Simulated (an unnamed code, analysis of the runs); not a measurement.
# Transmission past a defect: (3,3) C nanotube, P in place of one C, part 3 of 3

Wanted: the relaxed defect and the transmission past it, beside the channels of the perfect wire.

unnamed code; DFT PBE, plane waves, PAW; relaxation of a wire's period (the session's first sound run).

So far, conductance of the lead as this run defines it (G₀): step 3 (the wire at its relaxed period) 2.00.

## (5) Transmission

This step: DFT PBE, plane waves, PAW; transmission of a junction in a wire (unnamed code).

The cell is now read as a scatterer between two semi-infinite leads, named by two sites one period apart. The scattering states in its self-consistent potential are matched to the leads' states at each energy. One point across is taken, as for a wire in vacuum.

Input file input.yaml:

```yaml
crystal:
  lattice:
    - [10.868, 0.0, 0.0]
    - [0.0, 10.806, 0.0]
    - [0.0, 0.0, 22.1983381395]
  atoms:
    - { symbol: C, position: [0.648270335, 0.625321526, 0.0] }
    - { symbol: C, position: [0.693514215, 0.500080921, 0.0] }
    - { symbol: C, position: [0.306485785, 0.499919079, 0.055555556] }
    - { symbol: C, position: [0.351729665, 0.374678474, 0.055555556] }
    - { symbol: C, position: [0.466301151, 0.691757249, 0.055555556] }
    - { symbol: C, position: [0.596808728, 0.668744085, 0.055555556] }
    - { symbol: C, position: [0.596793604, 0.331410597, 0.055555556] }
    - { symbol: C, position: [0.681870736, 0.433551866, 0.055555556] }
    - { symbol: C, position: [0.318129264, 0.566448134, 0.0] }
    - { symbol: C, position: [0.403206396, 0.668589403, 0.0] }
    - { symbol: C, position: [0.403191272, 0.331255915, 0.0] }
    - { symbol: C, position: [0.533698849, 0.308242751, 0.0] }
    - { symbol: C, position: [0.648270335, 0.625321526, 0.111111111] }
    - { symbol: C, position: [0.693514215, 0.500080921, 0.111111111] }
    - { symbol: C, position: [0.306485785, 0.499919079, 0.166666667] }
    - { symbol: C, position: [0.351729665, 0.374678474, 0.166666667] }
    - { symbol: C, position: [0.466301151, 0.691757249, 0.166666667] }
    - { symbol: C, position: [0.596808728, 0.668744085, 0.166666667] }
    - { symbol: C, position: [0.596793604, 0.331410597, 0.166666667] }
    - { symbol: C, position: [0.681870736, 0.433551866, 0.166666667] }
    - { symbol: C, position: [0.318129264, 0.566448134, 0.111111111] }
    - { symbol: C, position: [0.403206396, 0.668589403, 0.111111111] }
    - { symbol: C, position: [0.403191272, 0.331255915, 0.111111111] }
    - { symbol: C, position: [0.533698849, 0.308242751, 0.111111111] }
    - { symbol: C, position: [0.648270335, 0.625321526, 0.222222222] }
    - { symbol: C, position: [0.693514215, 0.500080921, 0.222222222] }
    - { symbol: C, position: [0.306485785, 0.499919079, 0.277777778] }
    - { symbol: C, position: [0.351729665, 0.374678474, 0.277777778] }
    - { symbol: C, position: [0.466301151, 0.691757249, 0.277777778] }
    - { symbol: C, position: [0.596808728, 0.668744085, 0.277777778] }
[... 72 atom lines left out ...]
    - { symbol: C, position: [0.596793604, 0.331410597, 0.944444444] }
    - { symbol: C, position: [0.681870736, 0.433551866, 0.944444444] }
    - { symbol: C, position: [0.318129264, 0.566448134, 0.888888889] }
    - { symbol: C, position: [0.403206396, 0.668589403, 0.888888889] }
    - { symbol: C, position: [0.403191272, 0.331255915, 0.888888889] }
    - { symbol: C, position: [0.533698849, 0.308242751, 0.888888889] }
kpoints:
  mp_grid: { grid: [1, 1, 4] }
scf:
  occupations: { method: fermi_dirac, width: 0.05 }
hamiltonian:
  xc: pbe
output:
  transmission:
    e_range: [-1.5, 1.5]
    de: 0.035
    kmesh: [1, 1]
    reduced_basis: true
    leads: [[96, 0]]
  dos: { projected: true, e_range: [-4, 3] }
  write_potential: true
  write_density: true
  volumetric_format: npy
  elf: true
```

Atom lines that are left out differ too.

On the command line:

```bash
$ dft run input.yaml --threads 16 --pin off --max-ram 61440MiB --backend cuda --events-out ev --progress --plain --runs-dir out --max-vram 78GiB
```

Numbers of over 12 decimals in the logs are rounded to 6 here.

What it wrote:

```text
[...]
Crystal: 108 atoms, lattice volume = 2606.964 Å³
Basis set: ecut = 420 eV, 50919 PW (Γ)
Bands: 325, of which v1, the nominal top of the filled ones, is band 217 counted from 1 (216 counted from 0)
Symmetry: 1 space group operations
[...]
k-points: 3 of 4 (time reversal used)
[...]
SCF iter   1: F=—  HF=-27554.117344 eV  |F-HF|=—  |Δ(HF+E_count)|=         —  Δρ=6.05e-3  dr2=7.96e-1  ethr=1.77e-3  ⟨swp⟩=8.0  Hψ=5314  notcnv=0  defer=235
[...]
SCF iter   6: F=—  HF=-27554.043735 eV  |F-HF|=—  |Δ(HF+E_count)|=   1.32e-3  Δρ=4.08e-5  dr2=7.87e-5  ethr=1.26e-7  ⟨swp⟩=2.7  Hψ=1246  notcnv=0  defer=257
[...]
SCF iter   8: F=—  HF=-27554.043552 eV  |F-HF|=—  |Δ(HF+E_count)|=   2.51e-7  Δρ=6.38e-6  dr2=1.37e-6  ethr=4.82e-9  ⟨swp⟩=2.0  Hψ=1199  notcnv=0  defer=257
[...]
SCF iter  10: F=-27554.043553 eV  HF=-27554.043553 eV  |F-HF|=3.11e-9  |Δ(HF+E_count)|=   4.69e-8  Δρ=1.02e-6  dr2=2.72e-8  ethr=2.31e-11  ⟨swp⟩=25.3  Hψ=8205  notcnv=0
SCF 1 converged in 10 iterations: F = -27554.043553 eV  dr2 = 2.72e-8
[...]
transmission: 4 of 33 steps passed
transmission: 7 of 33 steps passed
[...]
transmission: 33 of 33 steps passed
[...]
SCF converged after 10 iterations
[...]
--- Transmission ---
  basis      : 1037 plane waves across, 33 finite elements along
  points     : 1, standing for a mesh of 1 x 1
  on the GPU : 1 of these points
  filling    : by the input's occupations and mesh, since the crystals that have channels conduct as metals do. If one of these is a semiconductor, that mesh has misplaced its level
[...]
crystal 0  : C12, at the sites [96, 0], period 2.4665 Å, over 14.80 Å; its Hamiltonian steps by up to 30.0 meV: too much for a lead, lay more layers or, if its atoms are ordered, name the step of that order
[...]
filled         : 26.0 meV under the level at which it is neutral
    channels       : 2.000000e0 a spin
[...]
junction   : crystal 0 to crystal 0, -0.09 to 19.65 Å
    transmission   : 1.169897e0 a spin
    conductance    : 7.6526e13 S/m² at 300 K (7.6869e13 on every other energy)
    error estimate : 0.4 % from the energy spacing and 0.0 % from band edges of the leads and from resonances (wavevectors taken as independent; lower de), 5.6 % from the steps of its leads' Hamiltonians or their offsets (lay more layers), 2.1 % from the distance to neutral
    resistance     : 5.3595e-3 Ω µm² beyond half of each lead's own
```

Wall time 73 s (1 × NVIDIA GB200 with 16 threads of Arm Neoverse V2, shared host); peak memory 13 GiB.

This step gave:

* energy at zero smearing: -27554.0034 eV
* transmission at the Fermi level (a spin, zone mean): 1.170
* potential step in the lower lead: 30 meV
* conductance of the junction: 1.160 G₀

Table of transmission, one spin by energy, zero at the Fermi level:

```
energy (eV)  transmission, one spin
     -1.395                    1.19
     -1.185                    1.35
     -1.010                    1.29
     -0.800                    1.17
     -0.590                    1.05
     -0.415                    1.00
     -0.205                    1.03
      0.005                    1.17
      0.215                    1.39
      0.390                    1.53
      0.600                    1.65
      0.810                    3.49
      0.985                    4.21
      1.125                    4.67
      1.195                    4.32
      1.300                    4.56
      1.405                    4.47
```

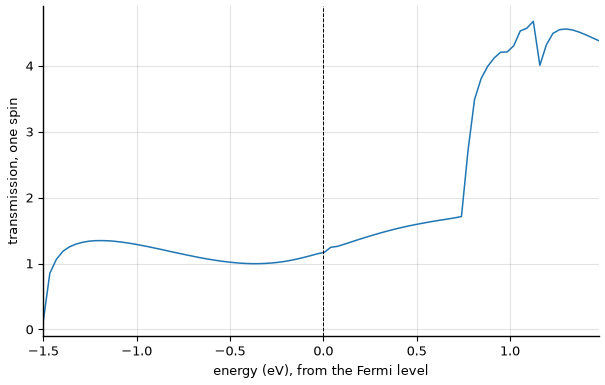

Transmission, one spin, plotted against energy.

Table of open channels of the lead, one spin by energy, zero at the Fermi level:

```
energy (eV)  open channels of the lead, one spin
     -1.395                                    2
     -1.185                                    2
     -1.010                                    2
     -0.800                                    2
     -0.590                                    2
     -0.415                                    2
     -0.205                                    2
      0.005                                    2
      0.215                                    2
      0.390                                    2
      0.600                                    2
      0.810                                    6
      0.985                                    6
      1.195                                    5
      1.405                                    5
```

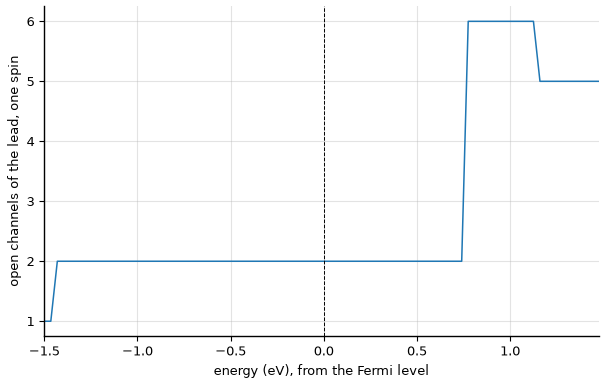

Open channels of the lead, one spin, plotted against energy.

By hand: the program gives 7.6526 × 10^13 S/m² over the cell's cross-section of 117.44 Å² = 1.174 × 10^-18 m², so one cell conducts 8.987 × 10^-5 S. Divided by G0 = 2e²/h = 7.748 × 10^-5 S this is 1.16 G0, a resistance of 11.1 kΩ.

The conductance is 1.16 G₀, with 2 channels a spin open in the lead. The lead's Hamiltonian steps by 30.0 meV, which the program calls too much for a lead. The largest term of the program's error estimate is 6 %, from the steps of its leads' Hamiltonians or their offsets.

## (6) Conductance and thermopower from T(E)

This step: Landauer integrals over the computed T(E), interpolated linearly between its energies (analysis of the runs above).

Conductance and thermopower are moments of T(E) over the thermal window; sliding the window along E stands for a gate that leaves T(E) rigid.

This step gave:

```yaml
conductance_at_300_k_interpolated_from_t_e: 1.182 G₀
thermopower_at_300_k: -6.358 μV/K
lorenz_number_over_l0: 1.005
```

T(E) held rigid; rough near sharp steps of T(E). Table of conductance at 300 K by shift of the leads' level:

```
shift of the leads' level (eV)  conductance at 300 K (G₀)
                          -1.0                       1.29
                          -0.8                       1.17
                          -0.6                       1.06
                          -0.4                       1.00
                          -0.2                       1.04
                           0.0                       1.18
                           0.2                       1.37
                           0.4                       1.53
                           0.6                       1.65
                           0.8                       3.09
                           1.0                       4.29
```

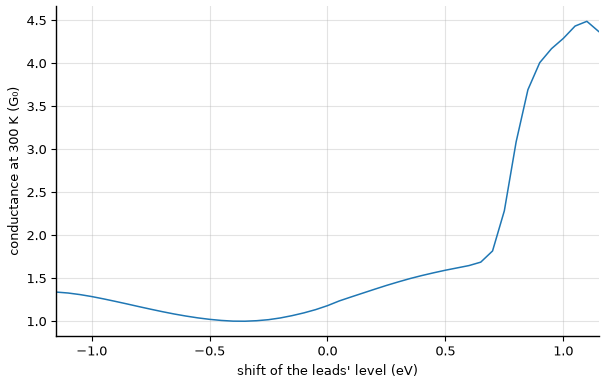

Conductance at 300 K, plotted against shift of the leads' level.

T(E) held rigid; rough near sharp steps of T(E). Table of thermopower at 300 K by shift of the leads' level:

```
shift of the leads' level (eV)  thermopower at 300 K (μV/K)
                         -1.00                         2.82
                         -0.75                         3.79
                         -0.50                         2.16
                         -0.25                        -2.30
                          0.00                        -6.36
                          0.25                        -4.39
                          0.50                        -2.60
                          0.75                        -41.7
                          1.00                        -4.50
```

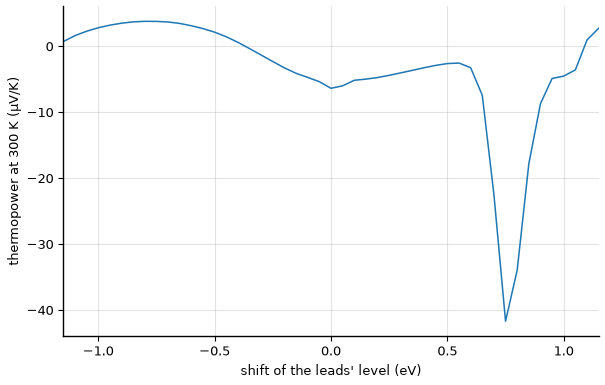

Thermopower at 300 K against shift of the leads' level.

The two levels move by half the bias each and T(E) is held rigid. Current from the zero-bias T(E) against bias:

```
bias (V)  current from the zero-bias T(E) (μA)
   0.000                                     0
   0.100                                  9.17
   0.200                                  18.4
   0.300                                  27.6
   0.400                                  36.9
   0.500                                  46.3
   0.600                                  55.8
   0.700                                  65.4
   0.800                                  75.2
   0.900                                  85.1
   1.000                                  95.1
   1.100                                   105
   1.200                                   116
   1.300                                   126
   1.400                                   137
   1.500                                   150
   1.600                                   164
   1.700                                   182
   1.800                                   202
   1.900                                   223
   2.000                                   244
```

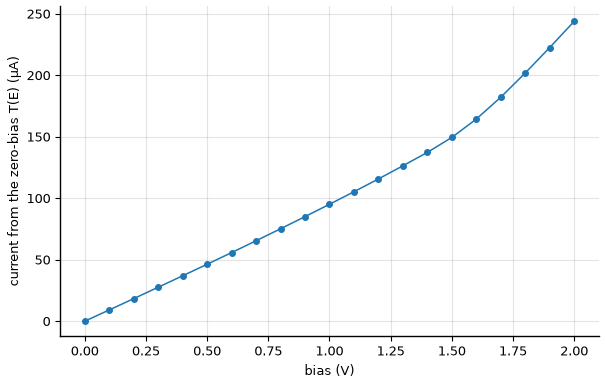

Current from the zero-bias T(E) against bias.

By hand, Mott's formula: S = −(π²k²T/3e) d ln T/dE, and π²k²T/3e = 7.33 μV/K × eV at 300 K. The computed T is 1.12 at -0.065 eV and 1.26 at +0.075 eV, so d ln T/dE ≈ 0.829 per eV and S ≈ -6.07 μV/K, against -6.36 from the integrals.

The thermopower is -6.36 μV/K. The Lorenz ratio is 1.00, where the Wiedemann-Franz law gives 1. Moving the level by up to 0.1 eV either way gives -6.4 to -4.7 μV/K.

## (7) Summary of results

| Property | Result |
| --- | --- |
| conductance of the perfect wire | 2.00 G₀ |
| conductance, P in place of one C | 1.16 G₀ |
| thermopower, P in place of one C | -6.36 μV/K |

In words: Summed over the computed window, 70 % of the lead's open channels pass the defect; the conductance at 300 K is 1.16 G₀. With P in place of one C, 59 % of the conductance of that run's own lead (1.97 G₀) is left. Transport is coherent and elastic here: the atoms are frozen, so scattering by vibrations plays no part. The free region is short: held atoms still bear up to 1.3 eV/Å after a relaxation. In 1 run the program finds the step of the lead's Hamiltonian too large, so longer leads may change the transmission. A cell with an odd number of electrons ran without spin; a level of the scatterer near the Fermi level could split if spin were allowed.

[Logs are printed without paths, hosts, clocks, repeated set-up lines and the standing remarks that a program may print on its own settings, such as how far it seeks lower states.]

[Hosts, paths, dates, database ids (printed as entryN), source tags and the programs' standing remarks are cut or masked in the printed files.]
